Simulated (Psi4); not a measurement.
# TPSSh/def2-TZVP run of GeClF (SMILES [F][Ge][Cl])

What is the vertical singlet–triplet gap of GeClF at TPSSh/def2-TZVP? The job is set up through a QCSchema input.

The results are computed with Psi4 1.11.

## 1. The structure to begin with

GeClF has 3 atoms, charge 0, and is taken as a singlet. SMILES: `[F][Ge][Cl]`. The coordinates come from a PBE0-D4/def2-TZVP relaxation.

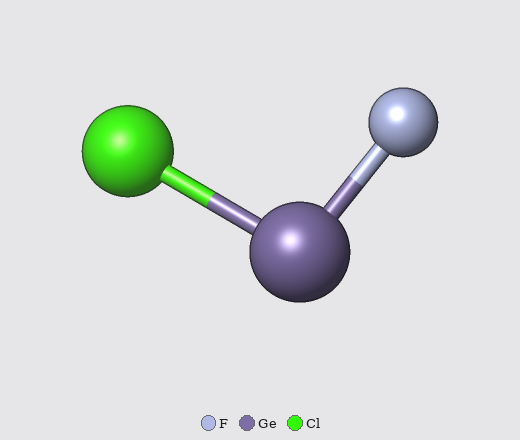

Viewed from a chosen angle; fluorine light blue, germanium purple, chlorine green.

## 2. Energy and gradient at TPSSh/def2-TZVP

input.json reads:

```json
{
  "schema_name": "qcschema_input",
  "schema_version": 1,
  "molecule": {
    "schema_name": "qcschema_molecule",
    "schema_version": 2,
    "symbols": ["F", "Ge", "Cl"],
    "geometry": [0.20862576, 2.68095445, 0.38966153, -1.44148309, 0.06727425, -0.77535463, 1.21244828, -2.87068296, 0.36093769],
    "molecular_charge": 0,
    "molecular_multiplicity": 1,
    "fix_symmetry": "c1"
  },
  "driver": "gradient",
  "model": {
    "method": "tpssh",
    "basis": "def2-TZVP"
  },
  "keywords": {
    "puream": true,
    "e_convergence": 1e-09,
    "d_convergence": 1e-08,
    "scf_type": "pk",
    "dft_radial_points": 99,
    "dft_spherical_points": 590,
    "scf_properties": ["LOWDIN_CHARGES", "MULLIKEN_CHARGES", "WIBERG_LOWDIN_INDICES"]
  }
}
```

Started as:

```sh
$ psi4 --qcschema input.json -n 1 --memory 2200MB
```

stdout:

```text
[...]
  Running in c1 symmetry.
[...]
  Nuclear repulsion =  246.377351970160703
[...]
  Multiplicity = 1
[...]
  Nalpha       = 29
  Nbeta        = 29
[...]
    Number of basis functions: 116
[...]
   @RKS iter   1: -2635.72963878492192   -2.03844e+00   2.61278e-02 ADIIS/DIIS
[...]
   @RKS iter  13: -2637.16245790899347   -2.72848e-12   1.43820e-09 DIIS
[...]
    Orbital Energies [Eh]
    ---------------------
    Doubly Occupied:
       1A   -398.526892     2A   -101.370921     3A    -49.637267
       4A    -44.131026     5A    -44.129013     6A    -44.127966
       7A    -24.584618     8A     -9.373579     9A     -7.117768
      10A     -7.114907    11A     -7.113184    12A     -6.205894
      13A     -4.376082    14A     -4.370577    15A     -4.367119
      16A     -1.220915    17A     -1.207587    18A     -1.207445
      19A     -1.204755    20A     -1.200386    21A     -1.120936
      22A     -0.797389    23A     -0.520640    24A     -0.411488
      25A     -0.400202    26A     -0.393387    27A     -0.326116
      28A     -0.317164    29A     -0.287178
[...]
  @RKS Final Energy: -2637.16245790899347
   => Energetics <=
    Nuclear Repulsion Energy =            246.3773519701607029
    One-Electron Energy =               -4160.6498916238242600
    Two-Electron Energy =                1383.3735650662345051
    DFT Exchange-Correlation Energy =    -106.2634833215644790
    Empirical Dispersion Energy =           0.0000000000000000
    VV10 Nonlocal Energy =                  0.0000000000000000
    Total Energy =                      -2637.1624579089930194
[...]
 Multipole Moments:
 ------------------------------------------------------------------------------------
     Multipole            Electronic (a.u.)      Nuclear  (a.u.)        Total (a.u.)
 ------------------------------------------------------------------------------------
 L = 1.  Multiply by 2.5417464519 to convert [e a0] to [Debye]
 Dipole X            :         -4.8987586            4.0496531           -0.8491055
 Dipole Y            :          2.3001909           -2.3583850           -0.0581941
 Dipole Z            :          0.0000000           -0.0000000            0.0000000
 Magnitude           :                                                    0.8510973
[...]
  Mulliken Charges: (a.u.)
   Center  Symbol    Alpha    Beta     Spin     Total
       1     F     4.67562  4.67562  0.00000 -0.35124
       2    GE    15.66630 15.66630  0.00000  0.66740
       3    CL     8.65808  8.65808  0.00000 -0.31615
   Total alpha = 29.00000, Total beta = 29.00000, Total charge =  0.00000
  Lowdin Charges: (a.u.)
   Center  Symbol    Alpha    Beta     Spin     Total
       1     F     4.58529  4.58529  0.00000 -0.17058
       2    GE    15.93889 15.93889  0.00000  0.12221
       3    CL     8.47582  8.47582  0.00000  0.04837
[...]
  -Total Gradient:
     Atom            X                  Y                   Z
    ------   -----------------  -----------------  -----------------
       1       -0.002502181361    -0.003417280171     0.000000000000
       2        0.004469799593     0.001243619800    -0.000000000000
       3       -0.001989793060     0.002230825073     0.000000000000
[...]
```

The result, in JSON:

```text
{
 "driver": "gradient",
 "model": {
  "method": "tpssh",
  "basis": "def2-TZVP"
 },
 "success": true,
 "return_result": [-0.002502181360668182, -0.003417280170811665, 1.6820135393410268e-14, 0.004469799592863255, 0.0012436198000523174, -3.41438856320428e-13, -0.001989793060066858, 0.002230825073288173, 2.4604941678876145e-14],
 "properties": {
  "calcinfo_nbasis": 116,
  "calcinfo_nmo": 116,
  "calcinfo_nalpha": 29,
  "calcinfo_nbeta": 29,
  "calcinfo_natom": 3,
  "nuclear_repulsion_energy": 246.3773519701607,
  "return_energy": -2637.1624579089935,
  "return_gradient": [-0.002502181360668182, -0.003417280170811665, 1.6820135393410268e-14, 0.004469799592863255, 0.0012436198000523174, -3.41438856320428e-13, -0.001989793060066858, 0.002230825073288173, 2.4604941678876145e-14],
  "scf_one_electron_energy": -4160.649891623824,
  "scf_two_electron_energy": 1383.3735650662345,
  "scf_xc_energy": -106.26348332156448,
  "scf_dipole_moment": [-0.8491054733429397, -0.05819407806034915, 1.963238321878246e-14],
  "scf_total_energy": -2637.1624579089935,
  "scf_total_gradient": [-0.002502181360668182, -0.003417280170811665, 1.6820135393410268e-14, 0.004469799592863255, 0.0012436198000523174, -3.41438856320428e-13, -0.001989793060066858, 0.002230825073288173, 2.4604941678876145e-14],
  "scf_iterations": 13
 }
}
```

It took 51 s on 1 thread of Intel Xeon Platinum 8259CL at 2.50GHz (Skylake/Cascade Lake), shared host; peak memory 0.77 GiB.

## 3. The triplet, same level

clfge.json reads:

```json
{
  "schema_name": "qcschema_input",
  "schema_version": 1,
  "molecule": {
    "schema_name": "qcschema_molecule",
    "schema_version": 2,
    "symbols": ["F", "Ge", "Cl"],
    "geometry": [0.20862576, 2.68095445, 0.38966153, -1.44148309, 0.06727425, -0.77535463, 1.21244828, -2.87068296, 0.36093769],
    "molecular_charge": 0,
    "molecular_multiplicity": 3,
    "fix_symmetry": "c1"
  },
  "driver": "gradient",
  "model": {
    "method": "tpssh",
    "basis": "def2-TZVP"
  },
  "keywords": {
    "reference": "uks",
    "puream": true,
    "e_convergence": 1e-09,
    "d_convergence": 1e-08,
    "scf_type": "pk",
    "dft_radial_points": 99,
    "dft_spherical_points": 590,
    "maxiter": 100
  }
}
```

Started as:

```sh
$ psi4 --qcschema clfge.json -n 1 --memory 2200MB
```

stdout:

```text
[...]
  Running in c1 symmetry.
[...]
  Nuclear repulsion =  246.377351970160703
[...]
  Multiplicity = 3
[...]
  Nalpha       = 30
  Nbeta        = 28
[...]
    Number of basis functions: 116
[...]
   @UKS iter   1: -2635.22271130762783   -1.53151e+00   2.73203e-02 DIIS/ADIIS
[...]
   @UKS iter  16: -2637.04963236988488   -8.64020e-12   5.01618e-09 DIIS
[...]
   @S^2 Observed:                2.003680747E+00
[...]
    Orbital Energies [Eh]
    ---------------------
    Alpha Occupied:
       1A   -398.533702     2A   -101.400890     3A    -49.643209
       4A    -44.136364     5A    -44.135408     6A    -44.135387
       7A    -24.600989     8A     -9.401632     9A     -7.151156
      10A     -7.140516    11A     -7.140509    12A     -6.214807
      13A     -4.383038    14A     -4.380616    15A     -4.378325
      16A     -1.233463    17A     -1.216688    18A     -1.214994
      19A     -1.214217    20A     -1.212438    21A     -1.135597
      22A     -0.823068    23A     -0.544640    24A     -0.435464
      25A     -0.412253    26A     -0.410103    27A     -0.343675
      28A     -0.338772    29A     -0.330013    30A     -0.179012
    Alpha Virtual:
[...]
  @UKS Final Energy: -2637.04963236988488
   => Energetics <=
    Nuclear Repulsion Energy =            246.3773519701607029
    One-Electron Energy =               -4159.8438960517469241
    Two-Electron Energy =                1382.6697523959637692
    DFT Exchange-Correlation Energy =    -106.2528406842623241
    Empirical Dispersion Energy =           0.0000000000000000
    VV10 Nonlocal Energy =                  0.0000000000000000
    Total Energy =                      -2637.0496323698848755
  UHF NO Occupations:
  HONO-2 :   28  A 1.9990125
  HONO-1 :   29  A 1.0000000
[...]
 Multipole Moments:
 ------------------------------------------------------------------------------------
     Multipole            Electronic (a.u.)      Nuclear  (a.u.)        Total (a.u.)
 ------------------------------------------------------------------------------------
 L = 1.  Multiply by 2.5417464519 to convert [e a0] to [Debye]
 Dipole X            :         -4.8042825            4.0496531           -0.7546294
 Dipole Y            :          2.1608056           -2.3583850           -0.1975794
 Dipole Z            :         -0.0000000           -0.0000000           -0.0000000
 Magnitude           :                                                    0.7800661
[...]
  -Total Gradient:
     Atom            X                  Y                   Z
    ------   -----------------  -----------------  -----------------
       1        0.006737008153    -0.009912202017    -0.000000000000
       2       -0.014446727506     0.004698387716     0.000000000001
       3        0.007684775422     0.005267213522    -0.000000000000
[...]
```

The result, in JSON:

```text
{
 "driver": "gradient",
 "model": {
  "method": "tpssh",
  "basis": "def2-TZVP"
 },
 "success": true,
 "return_result": [0.006737008153305718, -0.009912202017403393, -4.897727856848534e-15, -0.014446727505787904, 0.004698387716478167, 1.0086034996825377e-12, 0.0076847754224001336, 0.005267213522300529, -4.0032489465111695e-13],
 "properties": {
  "calcinfo_nbasis": 116,
  "calcinfo_nmo": 116,
  "calcinfo_nalpha": 30,
  "calcinfo_nbeta": 28,
  "calcinfo_natom": 3,
  "nuclear_repulsion_energy": 246.3773519701607,
  "return_energy": -2637.049632369885,
  "return_gradient": [0.006737008153305718, -0.009912202017403393, -4.897727856848534e-15, -0.014446727505787904, 0.004698387716478167, 1.0086034996825377e-12, 0.0076847754224001336, 0.005267213522300529, -4.0032489465111695e-13],
  "scf_one_electron_energy": -4159.843896051747,
  "scf_two_electron_energy": 1382.6697523959638,
  "scf_xc_energy": -106.25284068426232,
  "scf_dipole_moment": [-0.7546293983984542, -0.1975794239654003, -3.5036511876726955e-16],
  "scf_total_energy": -2637.049632369885,
  "scf_total_gradient": [0.006737008153305718, -0.009912202017403393, -4.897727856848534e-15, -0.014446727505787904, 0.004698387716478167, 1.0086034996825377e-12, 0.0076847754224001336, 0.005267213522300529, -4.0032489465111695e-13],
  "scf_iterations": 16
 }
}
```

Run time: 78 s. Hardware: 1 thread of Intel Xeon Platinum 8259CL at 2.50GHz (Skylake/Cascade Lake), shared host; peak memory 0.77 GiB.

## 4. Outcome

Level: TPSSh/def2-TZVP.

```
                                        quantity           value
                           singlet: total energy  -2637.16246 Eh
                          singlet: dipole moment          2.16 D
                            singlet: HOMO energy        -7.81 eV
                            singlet: LUMO energy        -3.25 eV
                          singlet: HOMO–LUMO gap         4.57 eV
               singlet: largest force on an atom      0.239 eV/Å
                           triplet: total energy  -2637.04963 Eh
                          triplet: dipole moment          1.98 D
     triplet: HOMO energy (highest over α and β)        -4.87 eV
                                   triplet: ⟨S²⟩           2.004
               triplet: largest force on an atom      0.781 eV/Å
vertical energy of the triplet above the singlet        3.070 eV
```

What this shows: At this shape the triplet lies 3.07 eV (71 kcal/mol) above the singlet. Mulliken charges (singlet) run from -0.35 on F1 to +0.67 on Ge2.
